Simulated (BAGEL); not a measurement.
# C3H5F (SMILES FC1CC1): HF/cc-pVDZ (density fitting with qzvpp-jkfit)

What is the vertical ionisation energy of C3H5F at HF/cc-pVDZ (density fitting with qzvpp-jkfit)? 

The results are computed with BAGEL 1.2.2.

2 further runs of the same task are left out: 2 set aside as unsound or not needed.

### Step 1. The system as given

The species is C3H5F (9 atoms), meant as a singlet with charge 0. SMILES: `FC1CC1`. The coordinates come from a PBE0-D4/def2-TZVP relaxation.

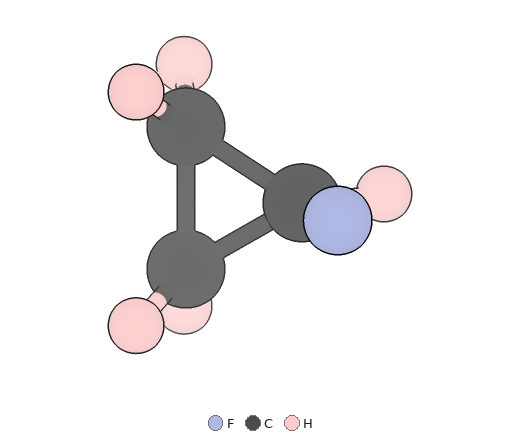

Viewed from a chosen angle; fluorine light blue, carbon dark grey, hydrogen pink.

### Step 2. A single-point energy at HF/cc-pVDZ (density fitting with qzvpp-jkfit)

File input.json:

```json
{ "bagel": [

{
  "title": "molecule",
  "basis": "cc-pvdz.json",
  "df_basis": "qzvpp-jkfit",
  "angstrom": "true",
  "geometry": [
    { "atom": "F", "xyz": [      -0.555700,      -0.460700,      -1.772400 ] },
    { "atom": "C", "xyz": [      -0.369400,       0.309400,      -0.660400 ] },
    { "atom": "C", "xyz": [       0.877200,       0.104900,       0.114500 ] },
    { "atom": "C", "xyz": [      -0.453900,      -0.359800,       0.659300 ] },
    { "atom": "H", "xyz": [      -0.773500,       1.305700,      -0.797600 ] },
    { "atom": "H", "xyz": [       1.548700,      -0.662700,      -0.248500 ] },
    { "atom": "H", "xyz": [       1.359700,       0.967300,       0.557000 ] },
    { "atom": "H", "xyz": [      -0.638700,      -1.426500,       0.646700 ] },
    { "atom": "H", "xyz": [      -0.905900,       0.176300,       1.484200 ] }
  ]
},

{
  "title": "hf"
},

{
  "title": "print",
  "file": "orbitals.molden",
  "orbitals": "true"
}

]}
```

The basis set cc-pVDZ is read from a file made from the Basis Set Exchange's data (not shown).

On the command line:

```sh
$ BAGEL_NUM_THREADS=1 BAGEL input.json > input.out
```

Output:

```text
* using 1 threads per process

  ===============================================================
  ===============================================================

  *** Geometry ***

  { "atom" : "F", "xyz" : [     -1.050121,     -0.870597,     -3.349351 ] },
  { "atom" : "C", "xyz" : [     -0.698065,      0.584681,     -1.247975 ] },
  { "atom" : "C", "xyz" : [      1.657668,      0.198232,      0.216374 ] },
  { "atom" : "C", "xyz" : [     -0.857747,     -0.679923,      1.245896 ] },
  { "atom" : "H", "xyz" : [     -1.461703,      2.467415,     -1.507246 ] },
  { "atom" : "H", "xyz" : [      2.926619,     -1.252322,     -0.469597 ] },
  { "atom" : "H", "xyz" : [      2.569461,      1.827932,      1.052577 ] },
  { "atom" : "H", "xyz" : [     -1.206968,     -2.695694,      1.222086 ] },
  { "atom" : "H", "xyz" : [     -1.711903,      0.333159,      2.804732 ] },

  Number of auxiliary basis functions:      392

  Since a DF basis is specified, we compute 2- and 3-index integrals:
    o Being stored without compression. Storage requirement is 0.021 GB

  Number of basis functions:       81
  Number of electrons      :       32

    * METHOD: MOLECULE                             0.16

  *** RHF ***

  === Nuclear Repulsion ===
   122.6050423420

      * DIIS with orbital gradients will be used.

  === RHF iteration (cc-pvdz.json) ===
      0       -215.76776497          0.01503393           0.04
      1       -215.89153746          0.00693318           0.04
      2       -215.91772010          0.00163494           0.04
      3       -215.91955997          0.00054674           0.04
      4       -215.91968799          0.00008095           0.04
      5       -215.91969395          0.00001984           0.04
      6       -215.91969441          0.00000483           0.04
      7       -215.91969444          0.00000119           0.04
      8       -215.91969444          0.00000038           0.04
      9       -215.91969444          0.00000011           0.04
     10       -215.91969444          0.00000003           0.04
     11       -215.91969444          0.00000001           0.04
     12       -215.91969444          0.00000000           0.04
    * SCF iteration converged.

    * Permanent dipole moment:
           (   -0.129288,    -0.371725,    -0.632786) a.u.

    * METHOD: HF                                   0.59

    * METHOD: PRINT                                0.02

  ===============================================================
```

Wall time 0.89 s (1 thread of Arm Neoverse V1, shared host); peak memory 0.092 GiB.

### Step 3. The doublet cation

File calc.json:

```json
{ "bagel" : [

{
  "title" : "molecule",
  "basis" : "cc-pvdz.json",
  "df_basis" : "qzvpp-jkfit",
  "angstrom" : true,
  "geometry" : [
    { "atom" : "F", "xyz" : [   -0.555700,   -0.460700,   -1.772400 ] },
    { "atom" : "C", "xyz" : [   -0.369400,    0.309400,   -0.660400 ] },
    { "atom" : "C", "xyz" : [    0.877200,    0.104900,    0.114500 ] },
    { "atom" : "C", "xyz" : [   -0.453900,   -0.359800,    0.659300 ] },
    { "atom" : "H", "xyz" : [   -0.773500,    1.305700,   -0.797600 ] },
    { "atom" : "H", "xyz" : [    1.548700,   -0.662700,   -0.248500 ] },
    { "atom" : "H", "xyz" : [    1.359700,    0.967300,    0.557000 ] },
    { "atom" : "H", "xyz" : [   -0.638700,   -1.426500,    0.646700 ] },
    { "atom" : "H", "xyz" : [   -0.905900,    0.176300,    1.484200 ] }
  ]
},
{ "title" : "uhf", "charge" : 1, "nopen" : 1 },
{ "title" : "print", "file" : "orbitals.molden", "orbitals" : true }

]}
```

The basis set cc-pVDZ is read from a file made from the Basis Set Exchange's data (not shown).

On the command line:

```sh
$ BAGEL_NUM_THREADS=1 BAGEL calc.json > calc.out
```

Output:

```text
* using 1 threads per process

  ===============================================================
  ===============================================================

  *** Geometry ***

  { "atom" : "F", "xyz" : [     -1.050121,     -0.870597,     -3.349351 ] },
  { "atom" : "C", "xyz" : [     -0.698065,      0.584681,     -1.247975 ] },
  { "atom" : "C", "xyz" : [      1.657668,      0.198232,      0.216374 ] },
  { "atom" : "C", "xyz" : [     -0.857747,     -0.679923,      1.245896 ] },
  { "atom" : "H", "xyz" : [     -1.461703,      2.467415,     -1.507246 ] },
  { "atom" : "H", "xyz" : [      2.926619,     -1.252322,     -0.469597 ] },
  { "atom" : "H", "xyz" : [      2.569461,      1.827932,      1.052577 ] },
  { "atom" : "H", "xyz" : [     -1.206968,     -2.695694,      1.222086 ] },
  { "atom" : "H", "xyz" : [     -1.711903,      0.333159,      2.804732 ] },

  Number of auxiliary basis functions:      392

  Since a DF basis is specified, we compute 2- and 3-index integrals:
    o Being stored without compression. Storage requirement is 0.021 GB

  Number of basis functions:       81
  Number of electrons      :       32

    * METHOD: MOLECULE                             0.16

  *** Open-shell HF ***

  === Nuclear Repulsion ===
   122.6050423420

      * DIIS with orbital gradients will be used.

  === UHF iteration (cc-pvdz.json) ===
      0       -215.39765405          0.02779560           0.07
      1       -215.50564331          0.01721601           0.07
      2       -215.52883999          0.01080784           0.07
      3       -215.54730870          0.00143974           0.07
      4       -215.54786819          0.00046151           0.07
      5       -215.54794452          0.00020327           0.07
      6       -215.54799514          0.00007862           0.07
      7       -215.54800610          0.00003779           0.07
      8       -215.54800966          0.00001367           0.07
      9       -215.54801002          0.00000507           0.07
[... 24 lines of this table left out ...]
     34       -215.54800989          0.00000004           0.07
     35       -215.54800989          0.00000003           0.07
     36       -215.54800989          0.00000002           0.07
     37       -215.54800989          0.00000001           0.07
    * SCF iteration converged.

    * S^2 (UHF) is 0.7590

    * Permanent dipole moment:
           (   -0.299962,    -0.609462,    -1.244424) a.u.

    * METHOD: UHF                                  2.82

    * METHOD: PRINT                                0.02

  ===============================================================
```

It took 3.3 s on 1 thread of Arm Neoverse V1, shared host; peak memory 0.092 GiB.

### Step 4. Summary of results

At HF/cc-pVDZ (density fitting with qzvpp-jkfit):

| quantity | value |
| --- | --- |
| singlet C3H5F: total energy | -215.91969 Eh |
| singlet C3H5F: dipole moment | 1.89 D |
| singlet C3H5F: HOMO energy | -11.60 eV |
| singlet C3H5F: LUMO energy | 5.08 eV |
| singlet C3H5F: HOMO–LUMO gap | 16.68 eV |
| doublet cation: total energy | -215.54801 Eh |
| doublet cation: ⟨S²⟩ | 0.759 |
| vertical ionisation energy (to the doublet cation) | 10.114 eV |

**Reading.** Removing an electron at fixed nuclei costs 10.11 eV (976 kJ/mol). The negative HOMO energy of the first species, 11.60 eV, lies 1.48 eV above that difference.
